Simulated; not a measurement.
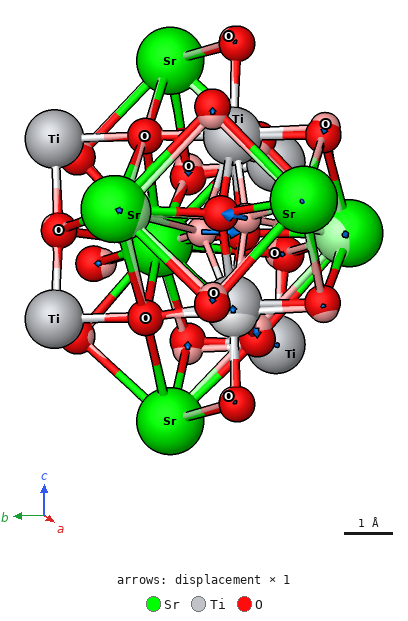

A relaxation of a defect cell of composition Sr₈Ti₈O₂₅ (cell charge −1). The starting structure is drawn faded, the final one solid; blue arrows show the displacements, at their true length.

A ball-and-stick model of the atoms within 4.2 Å of the atom that moves most (axes of the cell of the calculation (origin shifted)), seen from a free direction.

All numbers below come from DFT, PBEsol, PAW, plane waves. (plane-wave cutoff 420 eV; k-point mesh 1 × 1 × 1; mesh shifted by (0.25, 0.25, 0.25); collinear spin; atoms relaxed in a fixed cell; force threshold 0.03 eV/Å; at most 80 steps)

Question: Which element moves most?

Answer: Oxygen: up to 0.88 Å, against 0.27 Å for strontium.

Question: What happened in the run?

Answer: The energy falls by 3.696 eV per cell of the calculation in 14 accepted moves (19 points after the start). The largest force component goes from 3.9 to 0.027 eV/Å. The line search rejected the trial steps at points 11, 12, 14, 15 of the run. 1 step only repeated the SCF at the same geometry. The largest move is that of an O atom, 0.88 Å along −b. Largest moves by element: O 0.88 Å, Sr 0.27 Å, Ti 0.18 Å. The lattice vectors keep their values. Among the contacts that change: O–Sr 2.755 → 3.620 Å, O–Sr 3.023 → 2.343 Å, O–Sr 3.083 → 3.632 Å, O–Sr 2.818 → 2.333 Å. Bonds break, among them: O–Sr (2.75 → 3.62 Å). Bond angles that change, for instance: Sr–O–Ti 75.6° → 104.3°, Ti–O–Ti 152.2° → 125.6°, Sr–O–Ti 125.1° → 100.8°.

Limits of the set-up: the periodic images lie only 7.8 Å apart, so the values are limited by the cell's size; the cell is charged, on a uniform background, and energies carry no finite-size correction.

A run of the PBEsol relaxation behind this (41 atoms in its input) needed 26 s of wall time on one NVIDIA H100 GPU, with 2 threads of AMD EPYC 7R13. The command was `dft run in.yaml --threads 2 --pin off --max-ram 20900MiB --runs-dir r --events-out ev --progress --plain --backend cuda --devices 0, --max-vram 18GiB`. The host was shared, and the program was a development build.
